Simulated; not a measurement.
## 1T-NiSe2 monolayer in a perpendicular field

Aim: how the 1T-NiSe2 monolayer screens a field along its normal, and what the field does to its bands. A positive field points along +c.

Method: plane-wave DFT, PBE-D3(BJ), built-in PAW, in the first sound run; inputs show where later runs differ.

## 1. The starting structure

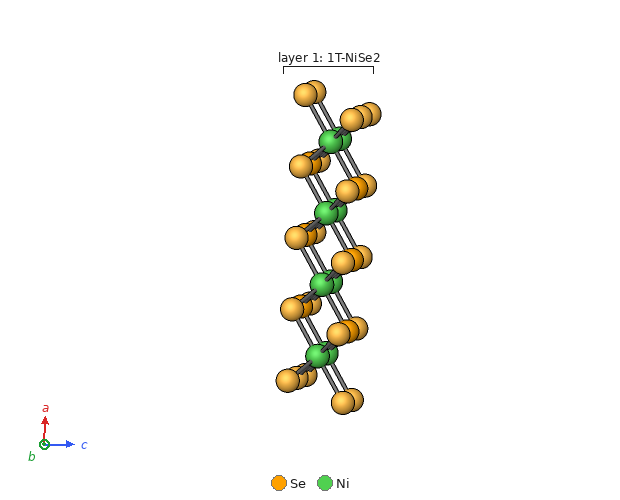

The starting structure, seen from the side, with the c axis across the page (selenium orange, nickel green). 3×1×1 cells are drawn. Some periodic images of atoms are drawn too.

The cell holds 3 atoms: 2 Se and 1 Ni. Cell: a = 3.550 Å, b = 3.550 Å, c = 35.441 Å, α = 90.0°, β = 90.0°, γ = 120.0°. Vacuum lies along c.

## 2. Relaxing the slab

The starting cell is a guess, so the in-plane lattice and the atoms are relaxed first, with the slab cut off from its images along the normal.

The input, input.yaml:

```yaml
crystal:
  lattice:
    - [3.55, 0.0, 0.0]
    - [-1.775, 3.0743901834, 0.0]
    - [0.0, 0.0, 35.4414840308]
  atoms:
    - { symbol: Se, position: [0.6666666667, 0.3333333333, 0.4683776781] }
    - { symbol: Ni, position: [0.0, 0.0, 0.5] }
    - { symbol: Se, position: [0.3333333333, 0.6666666667, 0.5316223219] }
  periodic: [true, true, false]
kpoints:
  mp_grid: { grid: [12, 12, 1] }
hamiltonian:
  xc: pbe
  dispersion: d3bj
scf:
  occupations: { method: fermi_dirac, width: 0.05 }
  convergence: { dr2_threshold: 1.0e-09 }
relax:
  f_tol: 0.004
  max_steps: 90
  cell: {}
output:
  write_potential: true
  write_density: true
  volumetric_format: npy
```

On the command line:

```console
$ dft run input.yaml --threads 4 --pin off --max-ram 6144MiB --backend cpu --events-out ev --progress --plain --runs-dir out
```

Numbers of over 12 decimals in the logs are rounded to 6 here.

The program printed:

```text
Warning: relax.cell: scf.convergence.dr2_threshold = 1e-9 eV is looser than the 2.00194948056e-10 eV advised for a relaxation that steers and ends on the stress (1e-10 eV for each atom of the cell: 3, times the square of relax.cell.stress_2d_tol = 0.05 N/m over 12.2 Å (the atoms' height at the walk's start and 5 Å past either face), 4.084e-2 GPa, over a crystal's default 0.05). What an SCF threshold leaves in a stress goes as its square root, and in the free energy as the threshold itself, and one threshold admits the most on a small cell: [figures from the program's tests cut] Set scf.convergence.dr2_threshold to 2.00194948056e-10 eV or tighter. [rest of the remark cut]
Engine: dft, aarch64-unknown-linux-gnu
Pseudopotentials: kind: paw
Pseudopotential: Se, paw, valence charge 16, recommended cutoff 420 eV (normal), Se.paw
Pseudopotential: Ni, paw, valence charge 18, recommended cutoff 420 eV (normal), Ni.paw
Functional definition: PBE
  parameter kappa = 0.804
  parameter beta = 0.066725
  exchange = pbe_x(kappa = kappa, mu = beta*pi^2/3)
  correlation = pbe_c(beta = beta)
Crystal: 3 atoms, lattice volume = 386.811 Å³
Basis set: ecut = 420 eV, 7481 PW (Γ), exchange–correlation on 48×48×480 points (8 copies of the dense FFT grid, shifted against one another)
Bands: 30, of which v1, the nominal top of the filled ones, is band 25 counted from 1 (24 counted from 0)
Symmetry: 12 space group operations
Space group: P-3m1 (ITA 164), of the structure as read, at distance tolerance 7.3e-5 Å
k-points: 19 of 144
Non-local potential: Se, projectors of the file, l = 0: 2, l = 1: 2, l = 2: 3, l = 3: 1
Non-local potential: Ni, projectors of the file, l = 0: 3, l = 1: 2, l = 2: 3, l = 3: 1
PAW form: soft (Blöchl's): semilocal exchange-correlation on the pseudo side does not see the compensation charge
PAW one-centre angular grid: Se, 590 points (default); XC on 64 Gauss nodes
PAW one-centre angular grid: Ni, 590 points (default); XC on 64 Gauss nodes
Initial density: superposition of atomic densities (neutral atoms: chi_scale 0, normalization atom), corrected by the library's trained network
Initial wavefunctions: pseudopotential atomic-orbital guess
Functional: x = pbe(κ = 0.804, μ = 0.219515), c = pbe(β = 0.066725)
SCF iter   1: F=—  HF=-16779.263462 eV  |F-HF|=—  |Δ(HF+E_count)|=         —  Δρ=3.42e-3  dr2=3.68e-2  ethr=1.77e-3  ⟨swp⟩=13.4  Hψ=3531  notcnv=0
preconditioner: auto → LDOS  [insulator: Δε(μ)=0.393 eV  Ē_g=8.981 eV  σ=0.050 eV  W_gap=0.96  n_scr=20 (ndim 8)  ℏωp=8.9 eV  f_vac=0.829  D(μ)=0.10/eV (n_scr^D=2)  ε∞_Penn≈2.0  β→1.0]
SCF iter   2: F=—  HF=-16779.268572 eV  |F-HF|=—  |Δ(HF+E_count)|=   5.11e-3  Δρ=7.91e-3  dr2=1.81e-1  ethr=7.35e-5  ⟨swp⟩=4.2  Hψ=1606  notcnv=0
SCF iter   3: F=—  HF=-16779.256038 eV  |F-HF|=—  |Δ(HF+E_count)|=   1.25e-2  Δρ=2.78e-3  dr2=2.26e-2  ethr=7.35e-5  ⟨swp⟩=3.6  Hψ=1317  notcnv=0
SCF iter   4: F=—  HF=-16779.254000 eV  |F-HF|=—  |Δ(HF+E_count)|=   2.04e-3  Δρ=2.97e-4  dr2=2.91e-4  ethr=4.52e-5  ⟨swp⟩=2.9  Hψ=953  notcnv=0
SCF iter   5: F=—  HF=-16779.253875 eV  |F-HF|=—  |Δ(HF+E_count)|=   1.26e-4  Δρ=2.40e-4  dr2=1.35e-4  ethr=5.82e-7  ⟨swp⟩=3.0  Hψ=964  notcnv=0
SCF iter   6: F=—  HF=-16779.253855 eV  |F-HF|=—  |Δ(HF+E_count)|=   1.99e-5  Δρ=4.73e-5  dr2=4.58e-6  ethr=2.70e-7  ⟨swp⟩=2.9  Hψ=817  notcnv=0
SCF iter   7: F=—  HF=-16779.253910 eV  |F-HF|=—  |Δ(HF+E_count)|=   5.48e-5  Δρ=7.21e-5  dr2=1.63e-5  ethr=9.17e-9  ⟨swp⟩=3.5  Hψ=1315  notcnv=0
SCF iter   8: F=—  HF=-16779.253908 eV  |F-HF|=—  |Δ(HF+E_count)|=   1.56e-6  Δρ=7.67e-6  dr2=2.15e-7  ethr=9.17e-9  ⟨swp⟩=3.2  Hψ=942  notcnv=0
SCF iter   9: F=—  HF=-16779.253908 eV  |F-HF|=—  |Δ(HF+E_count)|=   1.44e-7  Δρ=6.67e-7  dr2=3.43e-9  ethr=4.29e-10  ⟨swp⟩=2.8  Hψ=929  notcnv=0
SCF iter  10: F=-16779.253908 eV  HF=-16779.253908 eV  |F-HF|=6.48e-10  |Δ(HF+E_count)|=   9.55e-9  Δρ=1.29e-7  dr2=4.35e-11  ethr=2.00e-12  ⟨swp⟩=12.4  Hψ=4543  notcnv=0
SCF 1 converged in 10 iterations: F = -16779.253908 eV  dr2 = 4.35e-11
  greatest PAW one-centre occupation: 1.000 electrons in one spin orbital (limit 2), on the Ni atom at site 1 (counted from 0), in its partial waves of l = 1
relax step   1: F+E_penalty+E_count = -16779.25390828 eV  Δ(F+E_penalty+E_count) = +0.000e0 eV  max|allowed force component| = 1.262e0 eV/Å  Δτ_max = 0.0000 Å  P = +1.935 N/m  Ω = 386.811 Å³  fix = [c, alpha, beta]  reactions: c +0.000 N/m  (10 SCF iters, accepted)
Crystal: 3 atoms, lattice volume = 373.921 Å³
Basis set: ecut = 420 eV, 7277 PW (Γ), exchange–correlation on 48×48×480 points (8 copies of the dense FFT grid, shifted against one another)
Initial density: handed on by an earlier stage of this run
Initial wavefunctions: those handed on with the density
iter 1 solved again at ethr=8.96e-5 eV; its pass at ethr=3.10e-3 eV (dr2=4.48e-2 eV) is discarded
SCF iter   1: F=—  HF=-16779.406890 eV  |F-HF|=—  |Δ(HF+E_count)|=         —  Δρ=5.67e-3  dr2=4.64e-2  ethr=8.96e-5  ⟨swp⟩=3.0  Hψ=3797  notcnv=0
preconditioner: auto → LDOS  [metal: Δε(μ)=0.097 eV  Ē_g=8.802 eV  σ=0.050 eV  W_gap=0.39  n_scr=22 (ndim 8)  ℏωp=9.0 eV  f_vac=0.820  D(μ)=0.60/eV (n_scr^D=6)  β→1.0]
SCF iter   2: F=—  HF=-16779.413919 eV  |F-HF|=—  |Δ(HF+E_count)|=   7.03e-3  Δρ=7.41e-3  dr2=1.44e-1  ethr=8.96e-5  ⟨swp⟩=3.2  Hψ=1203  notcnv=0  recentre
SCF iter   3: F=—  HF=-16779.402609 eV  |F-HF|=—  |Δ(HF+E_count)|=   1.13e-2  Δρ=3.29e-3  dr2=2.62e-2  ethr=8.96e-5  ⟨swp⟩=3.5  Hψ=1391  notcnv=0  defer=1
SCF iter   4: F=—  HF=-16779.400512 eV  |F-HF|=—  |Δ(HF+E_count)|=   2.10e-3  Δρ=3.39e-4  dr2=3.85e-4  ethr=5.23e-5  ⟨swp⟩=2.2  Hψ=894  notcnv=0  defer=1
SCF iter   5: F=—  HF=-16779.400494 eV  |F-HF|=—  |Δ(HF+E_count)|=   1.85e-5  Δρ=9.40e-5  dr2=2.79e-5  ethr=7.70e-7  ⟨swp⟩=3.1  Hψ=1208  notcnv=0  defer=1
SCF iter   6: F=—  HF=-16779.400507 eV  |F-HF|=—  |Δ(HF+E_count)|=   1.32e-5  Δρ=1.70e-5  dr2=1.19e-6  ethr=5.58e-8  ⟨swp⟩=3.3  Hψ=1109  notcnv=0  defer=1
SCF iter   7: F=—  HF=-16779.400536 eV  |F-HF|=—  |Δ(HF+E_count)|=   2.94e-5  Δρ=2.87e-6  dr2=4.08e-8  ethr=2.38e-9  ⟨swp⟩=3.2  Hψ=1073  notcnv=0  defer=1
SCF iter   8: F=—  HF=-16779.400537 eV  |F-HF|=—  |Δ(HF+E_count)|=   6.22e-7  Δρ=2.61e-6  dr2=1.77e-8  ethr=8.16e-11  ⟨swp⟩=3.1  Hψ=1197  notcnv=0  defer=1
SCF iter   9: F=—  HF=-16779.400537 eV  |F-HF|=—  |Δ(HF+E_count)|=   2.23e-7  Δρ=6.15e-7  dr2=1.17e-9  ethr=3.54e-11  ⟨swp⟩=2.3  Hψ=795  notcnv=0  defer=1
SCF iter  10: F=-16779.400537 eV  HF=-16779.400537 eV  |F-HF|=4.81e-9  |Δ(HF+E_count)|=   1.03e-9  Δρ=1.10e-7  dr2=3.48e-11  ethr=2.00e-12  ⟨swp⟩=10.4  Hψ=3910  notcnv=0
[...]
SCF iter   2: F=—  HF=-16779.401251 eV  |F-HF|=—  |Δ(HF+E_count)|=   1.64e-5  Δρ=7.46e-5  dr2=9.23e-6  ethr=1.52e-7  ⟨swp⟩=2.3  Hψ=1110  notcnv=0
SCF iter   3: F=—  HF=-16779.401248 eV  |F-HF|=—  |Δ(HF+E_count)|=   3.14e-6  Δρ=2.56e-5  dr2=1.88e-6  ethr=1.85e-8  ⟨swp⟩=3.0  Hψ=1203  notcnv=0
SCF iter   4: F=—  HF=-16779.401277 eV  |F-HF|=—  |Δ(HF+E_count)|=   2.93e-5  Δρ=2.13e-5  dr2=1.01e-6  ethr=3.77e-9  ⟨swp⟩=3.0  Hψ=1231  notcnv=0
SCF iter   5: F=—  HF=-16779.401277 eV  |F-HF|=—  |Δ(HF+E_count)|=   2.03e-7  Δρ=3.60e-6  dr2=1.27e-7  ethr=2.01e-9  ⟨swp⟩=2.1  Hψ=740  notcnv=0
SCF iter   6: F=—  HF=-16779.401277 eV  |F-HF|=—  |Δ(HF+E_count)|=   7.07e-8  Δρ=1.23e-6  dr2=9.29e-9  ethr=2.53e-10  ⟨swp⟩=3.3  Hψ=1035  notcnv=0
SCF iter   7: F=—  HF=-16779.401277 eV  |F-HF|=—  |Δ(HF+E_count)|=   4.85e-8  Δρ=7.61e-7  dr2=2.68e-9  ethr=1.86e-11  ⟨swp⟩=3.3  Hψ=1266  notcnv=0
SCF iter   8: F=-16779.401277 eV  HF=-16779.401277 eV  |F-HF|=5.17e-10  |Δ(HF+E_count)|=   1.23e-8  Δρ=2.39e-7  dr2=1.70e-10  ethr=2.00e-12  ⟨swp⟩=10.7  Hψ=3864  notcnv=0
SCF 3 converged in 8 iterations: F = -16779.401277 eV  dr2 = 1.70e-10
relax step   3: F+E_penalty+E_count = -16779.40127707 eV  Δ(F+E_penalty+E_count) = -7.399e-4 eV  max|allowed force component| = 1.693e-2 eV/Å  Δτ_max = 0.0083 Å  P = -0.042 N/m  Ω = 374.360 Å³  energy of the carried Pulay correction = +2.810e-4 eV  fix = [c, alpha, beta]  reactions: c -0.000 N/m  (8 SCF iters, accepted)
[...]
relax step   4: F+E_penalty+E_count = -16779.40130456 eV  Δ(F+E_penalty+E_count) = -2.749e-5 eV  max|allowed force component| = 3.701e-4 eV/Å  Δτ_max = 0.0020 Å  P = -0.001 N/m  Ω = 374.465 Å³  energy of the carried Pulay correction = +2.786e-4 eV  fix = [c, alpha, beta]  reactions: c -0.000 N/m  (6 SCF iters, accepted)
Initial wavefunctions: pseudopotential atomic-orbital guess (no wavefunctions were taken with the density)
iter 1 solved again at ethr=3.96e-7 eV; its pass at ethr=3.10e-3 eV (dr2=1.98e-4 eV) is discarded
SCF iter   1: F=—  HF=-16779.400990 eV  |F-HF|=—  |Δ(HF+E_count)|=         —  Δρ=1.10e-5  dr2=7.91e-8  ethr=3.96e-7  ⟨swp⟩=5.9  Hψ=5421  notcnv=0
eigensolver tolerance schedule: the retry pair's looser diagonalisation over-reported the residual by 2505.88 of it (diagonalisation noise at 0.47 of the residual, at the tolerance the schedule requests for it); recorded, not acted on — ethr = c·dr2/N_el stays at c = 1.0e-1
preconditioner: auto → LDOS  [metal: Δε(μ)=0.092 eV  Ē_g=8.823 eV  σ=0.050 eV  W_gap=0.37  n_scr=22 (ndim 8)  ℏωp=9.0 eV  f_vac=0.821  D(μ)=0.61/eV (n_scr^D=6)  β→1.0]
SCF iter   2: F=—  HF=-16779.401045 eV  |F-HF|=—  |Δ(HF+E_count)|=   5.47e-5  Δρ=6.56e-5  dr2=1.13e-5  ethr=1.58e-10  ⟨swp⟩=5.1  Hψ=1941  notcnv=0
SCF iter   3: F=—  HF=-16779.401043 eV  |F-HF|=—  |Δ(HF+E_count)|=   2.24e-6  Δρ=3.70e-5  dr2=3.92e-6  ethr=1.58e-10  ⟨swp⟩=4.0  Hψ=1384  notcnv=0
SCF iter   4: F=—  HF=-16779.401044 eV  |F-HF|=—  |Δ(HF+E_count)|=   8.28e-7  Δρ=1.02e-5  dr2=2.68e-7  ethr=1.58e-10  ⟨swp⟩=3.0  Hψ=1238  notcnv=0
SCF iter   5: F=—  HF=-16779.401044 eV  |F-HF|=—  |Δ(HF+E_count)|=   1.76e-7  Δρ=2.05e-6  dr2=1.29e-8  ethr=1.58e-10  ⟨swp⟩=2.5  Hψ=928  notcnv=0
SCF iter   6: F=—  HF=-16779.401044 eV  |F-HF|=—  |Δ(HF+E_count)|=   5.21e-8  Δρ=7.39e-7  dr2=1.38e-9  ethr=2.57e-11  ⟨swp⟩=2.1  Hψ=745  notcnv=0
iter 7 met the thresholds in force, and the SCF goes on: an eigenvalue changes by 2.16 meV, over its tolerance of 1.05 meV (output.eigenvalues, Limitations)
SCF iter   7: F=-16779.401044 eV  HF=-16779.401044 eV  |F-HF|=3.60e-10  |Δ(HF+E_count)|=   5.90e-9  Δρ=1.53e-7  dr2=5.59e-11  ethr=2.00e-12  ⟨swp⟩=16.9  Hψ=4557  notcnv=0
iter 8 met the thresholds in force, and the SCF goes on: an eigenvalue changes by 1.86 meV, over its tolerance of 1.00 meV (output.eigenvalues, Limitations)
SCF iter   8: F=-16779.401044 eV  HF=-16779.401044 eV  |F-HF|=3.75e-10  |Δ(HF+E_count)|=    0.00e0  Δρ=9.78e-9  dr2=2.13e-13  ethr=1.00e-12  ⟨swp⟩=8.0  Hψ=3293  notcnv=0
Mixer restart at iter 8: flushing history
SCF iter   9: F=-16779.401044 eV  HF=-16779.401044 eV  |F-HF|=1.46e-11  |Δ(HF+E_count)|=  5.31e-10  Δρ=4.26e-8  dr2=7.47e-12  ethr=1.00e-12  ⟨swp⟩=6.8  Hψ=3039  notcnv=0
SCF 5 converged in 9 iterations: F = -16779.401044 eV  dr2 = 7.47e-12
relax step   5: F+E_penalty+E_count = -16779.40104392 eV  Δ(F+E_penalty+E_count) = +2.606e-4 eV  max|allowed force component| = 4.936e-4 eV/Å  Δτ_max = 0.0000 Å  P = +0.000 N/m  Ω = 374.465 Å³  fix = [c, alpha, beta]  reactions: c +0.000 N/m  stress off target by 3.84e-4 N/m on what of the cell is left free  SCF on the basis re-selected at this cell (its energy is not comparable with the rows above)  (9 SCF iters)
basis re-selected at this cell: Δ(F+E_penalty+E_count) = +2.606e-4 eV, ΔP = +0.001 N/m vs the last step (what re-selecting the basis moved, of the pressure what is left beyond the Pulay correction that the steps carried, after the strain that the cell walked since its last selection, with what the two solves' SCF thresholds leave and, on support functions, any second-order correction that the steps lacked; it is no m [...]
SCF converged after 9 iterations
an eigenvalue changed by more than its tolerance at an iteration that met the thresholds in force, so the SCF went on 2 times, its first undamped step at iteration 8: the last check found none over its tolerance
Free energy (F): -16779.401044 eV
Harris-Foulkes:  -16779.401044 eV  (|F-HF|=1.46e-11)
Internal energy: -16779.395370 eV  (E = F + TS)
E sigma→0 (E₀):  -16779.398207 eV
Entropy (-TS):   -0.005674 eV (-1.891 meV/atom)
Fermi energy:    -4.898147 eV
--- Per-component energies (eV) ---
  E_band       = -1911.208635
  E_kinetic    = 518.601209
  E_local      = -171273.848942  (includes V_loc(G=0)·N_el)
  E_nonlocal   = -556.568280
  E_hartree    = 84896.024960
  E_xc         = -292.927115
  E_vxc        = -305.325587  (∫ρ·V_xc dr)
  E_paw        = -5451.647633  (= ΣΔE_a)
  E_vpaw       = -86.115861  (= ΣTr[D̂ρ^β])
  E_aug_tail   = -0.000647  (compensation charges beyond the density's cutoff)
  E_ewald      = 75381.766903
  E_disp       = -0.795825  (pairwise vdW)
  E_smearing   = -0.005674  (= −TS)
  E_closure    = -0.000000  (closes the sum)
  Σ components = -16779.401044   (vs F -16779.401044, Δ=0.00e0)
--- Forces (eV/Å), atoms counted from 1 ---
  atom   1  Se     0.00000000     0.00000000    -0.00049358
  atom   2  Ni     0.00000000     0.00000000     0.00000000
  atom   3  Se     0.00000000    -0.00000000     0.00049358
  max |Σ_I F_I| component: 5.78e-19 eV/Å
--- 2D stress c σ (N/m, compression-positive) ---
        0.000384      -0.000000       0.000000
       -0.000000       0.000384       0.000000
        0.000000       0.000000       0.000000
  P = ½ c Tr σ = 0.0004 N/m
--- Band table (eV; the first three rows and the last of 19) ---
  k-point 0: bands = [... 21 lower, -6.6972, -5.9858, -4.9026, -4.9026, -3.3440, -3.3440, -0.7186, -0.3831, ... 1 higher]
  k-point 1: bands = [... 21 lower, -6.7773, -5.8549, -5.3038, -5.0233, -3.7658, -3.3903, -0.5578, -0.2766, ... 1 higher]
  k-point 2: bands = [... 21 lower, -7.0127, -5.9761, -5.5450, -5.3630, -4.5669, -3.4747, -0.1862, 0.0073, ... 1 higher]
  k-point 18: bands = [... 21 lower, -8.1355, -7.3307, -6.6589, -6.6589, -4.4982, -4.4982, 1.0163, 2.7156, ... 1 higher]
  the weakly bound empty levels are not read free of the cell's end (no_gap_told)
--- Relaxed structure (4 steps of the walk, 4 accepted, 1 SCFs on fresh bases) ---
  F+E_penalty+E_count = -16779.40104392 eV   max|allowed force component| = 4.936e-4 eV/Å   (the final SCF, on the basis selected at the relaxed cell)
  cell:  # Å, volume = 374.4653 Å³
    - [3.492887, 0, 0]
    - [-1.746443, 3.024929, 0]
    - [0, 0, 35.4414840308]
  atoms:
    - { symbol: Se, position: [0.666667, 0.333333, 0.464487] }
    - { symbol: Ni, position: [0, 0, 0.500000] }
    - { symbol: Se, position: [0.333333, 0.666667, 0.535513] }
```

Wall time 20 s (4 threads of Arm Neoverse V1, shared host); peak memory 0.78 GiB; 78 s of CPU time.

Relaxation path:

```csv
step,energy less that of the first step (eV),largest force component (eV/Å),volume (Å³)
1,0.0000,1.2618,386.81
2,-0.1466,0.0851,373.92
3,-0.1474,0.0169,374.36
4,-0.1474,0.0004,374.47
5*,-0.1471,0.0005,374.47
```

Relaxation steps marked * repeat the geometry before them on a plane-wave basis chosen anew for their cell, so energy and pressure can jump there.

The run keeps the 12 symmetry operations that it works with, so distortions that break them were not tested.

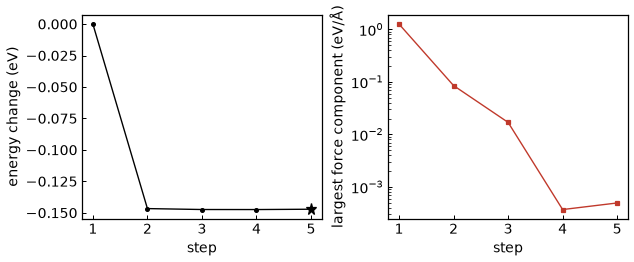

Energy and largest force along the relaxation. Stars mark steps on a basis chosen anew.

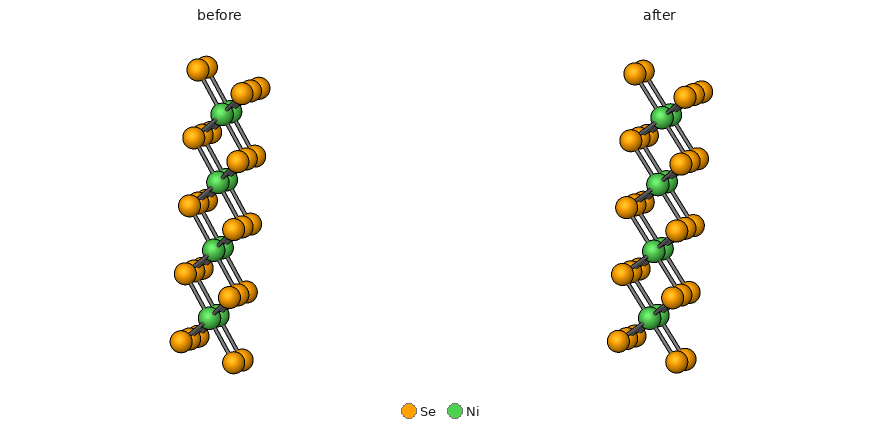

Before and after, at one scale.

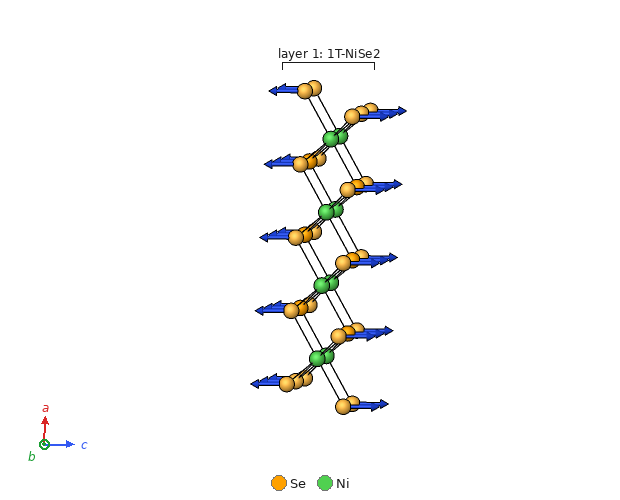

Displacements in the relaxation, exaggerated, measured against the changing cell; the longest in the cell stands for 0.14 Å. 3×1×1 cells are drawn. Some periodic images of atoms are drawn too.

```csv
cell as run,before,after,change
a (Å),3.550,3.493,-1.6 %
b (Å),3.550,3.493,-1.6 %
```

The atoms that moved most (Å, along periodic axes as changes of fractional coordinates times the final cell, across vacuum about the mean position):

```csv
atom,dx,dy,dz,length
Se1,0.000,0.000,-0.138,0.138
Se3,0.000,0.000,0.138,0.138
```

The relaxed structure:

```xyz
3
Lattice="3.4929 0.0000 0.0000 -1.7464 3.0249 0.0000 0.0000 0.0000 35.4415" Properties=species:S:1:pos:R:3
Se    1.7464    1.0083   16.4621
Ni    0.0000    0.0000   17.7207
Se    0.0000    2.0166   18.9794
```

Numbers from this step:

```
energy at zero smearing : -16779.3982 eV
```

The lattice constant a goes from 3.550 to 3.493 Å.

[end of part 1 of 4]

[Logs are printed without paths, hosts, clocks, repeated set-up lines and the standing remarks that a program may print on its own settings, such as how far it seeks lower states.]

[Hosts, paths, dates, database ids (printed as entryN), source tags and the programs' standing remarks are cut or masked in the printed files.]

[Maps of the electrostatic potential energy from the program leave out the sawtooth potential of an applied field or a dipole correction, so their vacuum need not be flat; planar profiles and work functions include it.]
